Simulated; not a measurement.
**Run report: C$_{4}$H$_{9}$Cl$_{3}$Ge, single-point calculation**

The run: single-point calculation of C$_{4}$H$_{9}$Cl$_{3}$Ge. Method and program: RKS PBE1PBE/aug-cc-pVDZ.

The geometry was changed on purpose from one at this level: PBE0-D4/def2-TZVP.

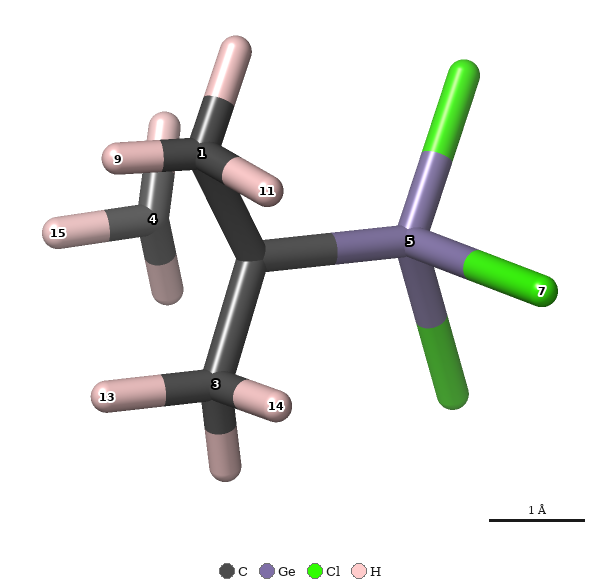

**Figure 1.** The input geometry (stick view, seen at a tilt; atoms are numbered from 1 in the order of the input). Sticks mark near contacts. Bond lengths as drawn: Cl–Ge 1.94 to 2.25 Å, C–C 1.46 to 1.60 Å, C–Ge 1.78 Å and C–H 0.91 to 1.20 Å.

## Input file
```yaml
crystal:
  periodic: [false, false, false]
  atoms:
    - {symbol: C, position_ang: [1.437274, 0.742384, 0.346614]}
    - {symbol: C, position_ang: [0.100417, -0.043264, -0.046953]}
    - {symbol: C, position_ang: [0.380623, -1.469042, -0.204838]}
    - {symbol: C, position_ang: [-0.712616, 0.109601, 1.495816]}
    - {symbol: Ge, position_ang: [-1.009802, 0.689067, -1.228976]}
    - {symbol: Cl, position_ang: [-1.473487, 2.562521, -1.040671]}
    - {symbol: Cl, position_ang: [-0.032900, 0.493047, -3.219461]}
    - {symbol: Cl, position_ang: [-2.849593, -0.581771, -1.505416]}
    - {symbol: H, position_ang: [1.922713, 0.396646, 1.038371]}
    - {symbol: H, position_ang: [1.185850, 1.895750, 0.443110]}
    - {symbol: H, position_ang: [1.850928, 0.524684, -0.658428]}
    - {symbol: H, position_ang: [-0.370063, -2.202885, -0.300601]}
    - {symbol: H, position_ang: [1.041810, -1.975190, 0.658685]}
    - {symbol: H, position_ang: [0.866661, -1.547934, -1.125793]}
    - {symbol: H, position_ang: [-0.180913, -0.361355, 2.251840]}
    - {symbol: H, position_ang: [-1.570095, -0.486797, 1.428859]}
    - {symbol: H, position_ang: [-0.898473, 1.084955, 1.766489]}
basis:
  gaussian: {orbitals: aug-cc-pVDZ}
hamiltonian: {xc: {name: PBE1PBE}}
output: {forces: true}
```

Hardware: 4 CPU threads and a GPU, shared host.

Command:
```bash
dft run in.yaml --threads 4 --pin off --events-out ev --progress --plain --max-ram 66560MiB --backend cuda --devices 0, --max-vram 37GiB
```

## Log
```
Error: YAML parse error: error: line 23 column 19: hamiltonian.xc: no functional is named "PBE1PBE"; the names, which are not case-sensitive, are SVWN5, SPW92, PBE, PBE0, PBEsol, revPBE, revPBE0, RPBE, rPW86-PBE, HSE06, wPBEh, LC-wPBE, HISS, HF, BLYP, B3LYP, B3LYP5, BHLYP, CAM-B3LYP, r2SCAN, r2SCANh, r2SCAN0, r2SCAN50, B97, wB97, wB97X, wB97X-V, B97M-V, wB97M-V, B2PLYP, B2GP-PLYP, PBE0-DH, PBE-QIDH
  --> <input>:23:19
   |
21 | basis:
22 |   gaussian: {orbitals: aug-cc-pVDZ}
23 | hamiltonian: {xc: {name: PBE1PBE}}
   |                   ^ hamiltonian.xc: no functional is named "PBE1PBE"; the names, which are not case-sensitive, are SVWN5, SPW92, PBE, PBE0, PBEsol, revPBE, revPBE0, RPBE, rPW86-PBE, HSE06, wPBEh, LC-wPBE, HISS, HF, BLYP, B3LYP, B3LYP5, BHLYP, CAM-B3LYP, r2SCAN, r2SCANh, r2SCAN0, r2SCAN50, B97, wB97, wB97X, wB97X-V, B97M-V, wB97M-V, B2PLYP, B2GP-PLYP, PBE0-DH, PBE-QIDH
24 | output: {forces: true}
   |
```

## What the run reported

```csv
quantity,value
outcome,refused by the program
```

## Diagnosis

The input was spoiled on purpose: method. The program refused the input: “YAML parse error: error: line 23 column 19: hamiltonian.xc: no functional is named "PBE1PBE" …”

The run behind this (17 atoms in its input) lasted 0.05 s of wall time on one NVIDIA H100 GPU, with 4 threads of AMD EPYC 7R13. The machine and GPU were shared, so the time is rough. The program was a development build.
